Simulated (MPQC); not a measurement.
**doublet AlH3O−, step by step**

Aim: a series of 11 runs (USVWN5/STO-3G, SVWN5/3-21G, USVWN5/3-21G, SVWN5/6-31G, USVWN5/6-31G, SVWN5/6-31G*, USVWN5/6-31G*, SVWN5/6-31G**, and more) of AlH3O. 

The results are computed with MPQC 2.3.1.

8 further runs of the same task are left out: 1 that didn't finish, 7 set aside as unsound or not needed.

### Step 1. The molecule

AlH3O− has 5 atoms, charge -1, and is taken as a doublet. SMILES of the parent species: `[OH][AlH2]`. Geometry: a GFN2-xTB relaxation, a rough one for these elements and not checked as a minimum. That shape belongs to the parent species and isn't relaxed for this state.

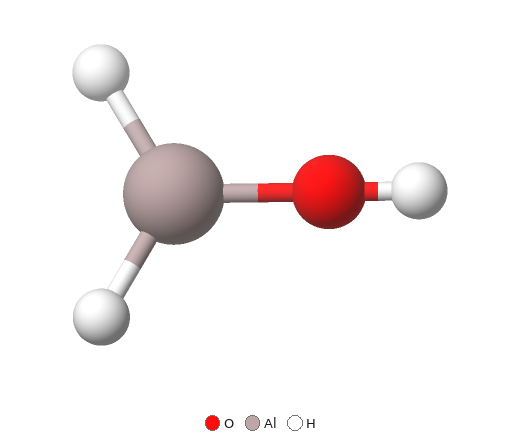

The structure, seen from a chosen angle (oxygen red, aluminium light grey, hydrogen white).

### Step 2. A single-point energy at USVWN5/STO-3G (run 1)

Input file job.in:

```
molecule<Molecule>: (
    symmetry = c1
    unit = bohr
    { atoms geometry } = {
        O  [ 0.88221864  -1.58837150   1.00181941 ]
        Al [ -0.43323861   0.77669633  -0.49062959 ]
        H  [ 1.64610263  -2.95923552   1.86689823 ]
        H  [ -2.16592850   0.27975506  -2.75393568 ]
        H  [ 0.07086473   3.49115563   0.37584763 ]
    }
)
basis<GaussianBasisSet>: (
    name = "STO-3G"
    molecule = $:molecule
    basisdir = "."
    puream = yes
)
mpqc: (
    checkpoint = no
    savestate = no
    restart = no
    do_energy = yes
    do_gradient = no
    optimize = no
    mole<UKS>: (
        molecule = $:molecule
        basis = $:basis
        total_charge = -1
        multiplicity = 2
        memory = 1000000000
        print_evals = yes
        print_npa = yes
        maxiter = 70
        value_accuracy = 1e-08
        functional<StdDenFunctional>: ( name = "SVWN5" )
        integrator<RadialAngularIntegrator>: ( grid = fine )
        guess_wavefunction<UHF>: (
            molecule = $:molecule
            total_charge = -1
            multiplicity = 2
            memory = 1000000000
            value_accuracy = 1e-3
            basis<GaussianBasisSet>: (
                name = "STO-3G"
                molecule = $:molecule
            )
        )
    )
)
```

The basis set STO-3G is read from a file made from the Basis Set Exchange's data (not shown).

Launch:

```
$ mpqc job.in > job.out
```

The log of the run:

```text
MPQC: Massively Parallel Quantum Chemistry
                                   Version 2.3.1

  Using IntegralV3 by default for molecular integrals evaluation

      USCF::init: total charge = -1

      alpha = [ 13 ]
      beta  = [ 12 ]

  USCF::init: total charge = -1

  alpha = [ 13 ]
  beta  = [ 12 ]

  Molecular formula H3AlO

  MPQC options:
    matrixkit     = <ReplSCMatrixKit>
    restart       = no
    checkpoint    = no
    savestate     = no
    do_energy     = yes
    do_gradient   = no
    optimize      = no
    write_pdb     = no
    print_mole    = yes
    print_timings = yes

  SCF::compute: energy accuracy = 1.0000000e-08

  nuclear repulsion energy =   53.3437442475

  Using guess wavefunction as starting vector

      SCF::compute: energy accuracy = 1.0000000e-03

      nuclear repulsion energy =   53.3437442475

      Starting from core Hamiltonian guess

      Using symmetric orthogonalization.
      n(basis):            17
      Maximum orthogonalization residual = 1.85141
      Minimum orthogonalization residual = 0.353629
      Beginning iterations.  Basis is STO-3G.
      iter     1 energy = -313.5880900302 delta = 5.24244e-01
      iter     2 energy = -314.1800887236 delta = 1.11456e-01
      iter     3 energy = -314.2317712637 delta = 3.39875e-02
      iter     4 energy = -314.2379187142 delta = 1.38316e-02
      iter     5 energy = -314.2383696876 delta = 3.27343e-03

      <S^2>exact = 0.750000
      <S^2>      = 0.762754

      total scf energy = -314.2383696876

  Using symmetric orthogonalization.
  n(basis):            17
  Maximum orthogonalization residual = 1.85141
  Minimum orthogonalization residual = 0.353629
  Beginning iterations.  Basis is STO-3G.
  Integrated electron density error = -0.000172413051
  iter     1 energy = -309.6619183823 delta = 7.07383e-01
  Integrated electron density error = -0.000498003143
  iter     2 energy = -313.3278698465 delta = 3.75724e-01
  Integrated electron density error = -0.000752420901
  iter     3 energy = -313.4363367729 delta = 7.66225e-02
  Integrated electron density error = -0.000832909365
  iter     4 energy = -313.4531889479 delta = 2.52142e-02
  Integrated electron density error = -0.000864885025
  iter     5 energy = -313.4575397504 delta = 1.39187e-02
  Integrated electron density error = 0.000291259393
  iter     6 energy = -313.4578726070 delta = 9.51232e-03
  Integrated electron density error = 0.000291198084
  iter     7 energy = -313.4589497057 delta = 6.46048e-03
  Integrated electron density error = 0.000290627128
  iter     8 energy = -313.4596300608 delta = 5.19777e-03
  Integrated electron density error = 0.000290314286
  iter     9 energy = -313.4599656802 delta = 3.39087e-03
  Integrated electron density error = 0.000289832774
  iter    10 energy = -313.4602076558 delta = 2.80938e-03
  [... 50 further iterations ...]
  Integrated electron density error = 0.000001099463
  iter    61 energy = -313.4607957157 delta = 8.58099e-07
  Integrated electron density error = 0.000001099471
  iter    62 energy = -313.4607957180 delta = 5.42428e-07
  Integrated electron density error = 0.000001099475
  iter    63 energy = -313.4607957178 delta = 3.49156e-07
  Integrated electron density error = 0.000001099479
  iter    64 energy = -313.4607957179 delta = 2.64749e-07
  Integrated electron density error = 0.000001099480
  iter    65 energy = -313.4607957187 delta = 2.13365e-07
  Integrated electron density error = 0.000001099482
  iter    66 energy = -313.4607957189 delta = 1.51720e-07
  Integrated electron density error = 0.000001099483
  iter    67 energy = -313.4607957194 delta = 1.13443e-07
  Integrated electron density error = 0.000001099484
  iter    68 energy = -313.4607957195 delta = 8.91767e-08
  Integrated electron density error = 0.000001099485
  iter    69 energy = -313.4607957197 delta = 6.53901e-08
  Integrated electron density error = 0.000001099485
  iter    70 energy = -313.4607957197 delta = 4.87853e-08

  <S^2>exact = 0.750000
  <S^2>      = 0.751726

  total scf energy = -313.4607957197
ERROR: SC EXCEPTION RAISED:
terminate called after throwing an instance of 'sc::ToleranceExceeded'
```

Run time: 5.4 s. Hardware: 1 thread of Arm Neoverse V1, shared host; peak memory 0.081 GiB.

The run stopped without converging.

### Step 3. Singlet neutral AlH3O: the energy at SVWN5/3-21G (run 2)

job.in, as its differences from that of step 2:

```diff
@@ -12,3 +12,3 @@
 basis<GaussianBasisSet>: (
-    name = "STO-3G"
+    name = "3-21G"
     molecule = $:molecule
@@ -24,7 +24,6 @@
     optimize = no
-    mole<UKS>: (
+    mole<CLKS>: (
         molecule = $:molecule
         basis = $:basis
-        total_charge = -1
-        multiplicity = 2
+        total_charge = 0
         memory = 1000000000
@@ -36,6 +35,5 @@
         integrator<RadialAngularIntegrator>: ( grid = fine )
-        guess_wavefunction<UHF>: (
+        guess_wavefunction<CLHF>: (
             molecule = $:molecule
-            total_charge = -1
-            multiplicity = 2
+            total_charge = 0
             memory = 1000000000
```

The basis set 3-21G is read from a file made from the Basis Set Exchange's data (not shown).

Launch:

```
$ mpqc job.in > job.out
```

The log of the run (excerpt; [...] marks lines left out):

```text
MPQC: Massively Parallel Quantum Chemistry
[...]
      CLSCF::init: total charge = 0
[...]
      nbasis = 17
[...]
      iter     1 energy = -314.0457916271 delta = 5.07956e-01
[...]
  Integrated electron density error = 0.002691729468
  iter     1 energy = -315.8414574531 delta = 2.76401e-01
  Integrated electron density error = -0.000096882172
  iter     2 energy = -315.6151942780 delta = 7.98726e-02
[...]
  Integrated electron density error = 0.000010448351
  iter    12 energy = -316.0854573260 delta = 2.84937e-07
  Integrated electron density error = 0.000010448354
  iter    13 energy = -316.0854573260 delta = 7.25083e-08
  Integrated electron density error = 0.000010448355
  iter    14 energy = -316.0854573260 delta = 2.53282e-08
  Integrated electron density error = 0.000010448355
  iter    15 energy = -316.0854573260 delta = 1.02026e-08
[...]
  LUMO is    13   A =  -0.049891
  total scf energy = -316.0854573260
Value of the MolecularEnergy: -316.0854573260
[...]
        symmetry = c1
[...]
```

Run time: 1.5 s. Hardware: 1 thread of Arm Neoverse V1, shared host; peak memory 0.081 GiB.

Runs 3 to 6 aren't shown in full; the table further down has their settings and results.

### Step 4. A single-point energy at USVWN5/6-31G(d) (spherical functions) (run 7)

job.in, as its differences from that of step 3:

```diff
@@ -12,3 +12,3 @@
 basis<GaussianBasisSet>: (
-    name = "3-21G"
+    name = "6-31G*"
     molecule = $:molecule
@@ -24,6 +24,7 @@
     optimize = no
-    mole<CLKS>: (
+    mole<UKS>: (
         molecule = $:molecule
         basis = $:basis
-        total_charge = 0
+        total_charge = -1
+        multiplicity = 2
         memory = 1000000000
@@ -35,5 +36,6 @@
         integrator<RadialAngularIntegrator>: ( grid = fine )
-        guess_wavefunction<CLHF>: (
+        guess_wavefunction<UHF>: (
             molecule = $:molecule
-            total_charge = 0
+            total_charge = -1
+            multiplicity = 2
             memory = 1000000000
```

The basis set 6-31G* is read from a file made from the Basis Set Exchange's data (not shown).

Launch:

```
$ mpqc job.in > job.out
```

The log of the run (excerpt; [...] marks lines left out):

```text
MPQC: Massively Parallel Quantum Chemistry
[...]
      USCF::init: total charge = -1
[...]
      iter     1 energy = -313.5880900302 delta = 5.24244e-01
[...]
  Integrated electron density error = 0.001039004999
  iter     1 energy = -317.2704543857 delta = 2.16364e-01
  Integrated electron density error = 0.001062172647
  iter     2 energy = -317.5895248657 delta = 5.93606e-02
[...]
  Integrated electron density error = 0.000015223176
  iter    36 energy = -317.7858417790 delta = 1.77122e-08
  Integrated electron density error = 0.000015223172
  iter    37 energy = -317.7858417790 delta = 1.51081e-08
  Integrated electron density error = 0.000015223168
  iter    38 energy = -317.7858417790 delta = 1.29882e-08
  Integrated electron density error = 0.000015223165
  iter    39 energy = -317.7858417790 delta = 1.11127e-08
[...]
  <S^2>      = 0.751237
  total scf energy = -317.7858417790
Value of the MolecularEnergy: -317.7858417790
[...]
        symmetry = c1
[...]
        nbasis = 38
[...]
      nalpha = 13
      nbeta = 12
[...]
```

Run time: 9.3 s. Hardware: 1 thread of Arm Neoverse V1, shared host; peak memory 0.085 GiB.

Runs 8 to 10 aren't shown in full; the table further down has their settings and results.

### Step 5. A single-point energy at USVWN5/6-311G(d,p) (run 11)

job.in, as its differences from that of step 4:

```diff
@@ -12,3 +12,3 @@
 basis<GaussianBasisSet>: (
-    name = "6-31G*"
+    name = "6-311G**"
     molecule = $:molecule
```

The basis set 6-311G** is read from a file made from the Basis Set Exchange's data (not shown).

Launch:

```
$ mpqc job.in > job.out
```

The log of the run (excerpt; [...] marks lines left out):

```text
MPQC: Massively Parallel Quantum Chemistry
[...]
      USCF::init: total charge = -1
[...]
      iter     1 energy = -313.5880900302 delta = 5.24244e-01
[...]
  Integrated electron density error = 0.000867870728
  iter     1 energy = -316.9663437861 delta = 8.66794e-02
  Integrated electron density error = 0.002265881053
  iter     2 energy = -317.7815100597 delta = 3.83215e-02
[...]
  Integrated electron density error = 0.000010907892
  iter    52 energy = -317.8656700338 delta = 1.46328e-08
  Integrated electron density error = 0.000010907882
  iter    53 energy = -317.8656700338 delta = 1.33453e-08
  Integrated electron density error = 0.000010907872
  iter    54 energy = -317.8656700338 delta = 1.19110e-08
  Integrated electron density error = 0.000010907864
  iter    55 energy = -317.8656700338 delta = 1.08050e-08
[...]
  <S^2>      = 0.751003
  total scf energy = -317.8656700338
Value of the MolecularEnergy: -317.8656700338
[...]
        symmetry = c1
[...]
        nbasis = 62
[...]
      nalpha = 13
      nbeta = 12
[...]
```

It took 41 s on 1 thread of Arm Neoverse V1, shared host; peak memory 0.53 GiB.

### Step 6. Overview of the runs

```csv
run,level,partner,energy (Eh),wall time
1,USVWN5/STO-3G,anion,not converged,5.4 s
2,SVWN5/3-21G,base,-316.085457,1.5 s
3,USVWN5/3-21G,anion,-316.037493,4.8 s
4,SVWN5/6-31G,base,-317.792546,1.6 s
5,USVWN5/6-31G,anion,-317.756881,5.7 s
6,SVWN5/6-31G* (spherical functions),base,-317.823466,2.7 s
7,USVWN5/6-31G* (spherical functions),anion,-317.785842,9.3 s
8,SVWN5/6-31G** (spherical functions),base,-317.830828,3.6 s
9,USVWN5/6-31G** (spherical functions),anion,-317.793798,13 s
10,SVWN5/6-311G**,base,-317.890557,9 s
11,USVWN5/6-311G**,anion,-317.865670,41 s
```

### Step 7. Summary of results

| quantity | value |
| --- | --- |
| run 11, USVWN5/6-311G**: total energy | -317.86567 Eh |
| run 11, USVWN5/6-311G**: ⟨S²⟩ | 0.751 |
| vertical electron affinity (to the doublet anion), SVWN5/3-21G | -1.305 eV |
| vertical electron affinity (to the doublet anion), SVWN5/6-31G | -0.970 eV |
| vertical electron affinity (to the doublet anion), SVWN5/6-31G* | -1.024 eV |
| vertical electron affinity (to the doublet anion), SVWN5/6-31G** | -1.008 eV |
| vertical electron affinity (to the doublet anion), SVWN5/6-311G** | -0.677 eV |

**Reading.** At SVWN5/3-21G: the anion lies 1.31 eV (30 kcal/mol) above the neutral: the electron isn't bound at this level, and such a value depends on the basis. Without diffuse functions anions come out too high. At SVWN5/6-31G: the anion lies 0.97 eV (22.4 kcal/mol) above the neutral: the electron isn't bound at this level, and such a value depends on the basis. At SVWN5/6-31G*: the anion lies 1.02 eV (99 kJ/mol) above the neutral: the electron isn't bound at this level, and such a value depends on the basis. At SVWN5/6-31G**: the anion lies 1.01 eV (23 kcal/mol) above the neutral: the electron isn't bound at this level, and such a value depends on the basis. At SVWN5/6-311G**: the anion lies 0.68 eV (15.6 kcal/mol) above the neutral: the electron isn't bound at this level, and such a value depends on the basis. All runs together took 98 s, the longest 41 s. 1 of the 11 runs did not end normally.
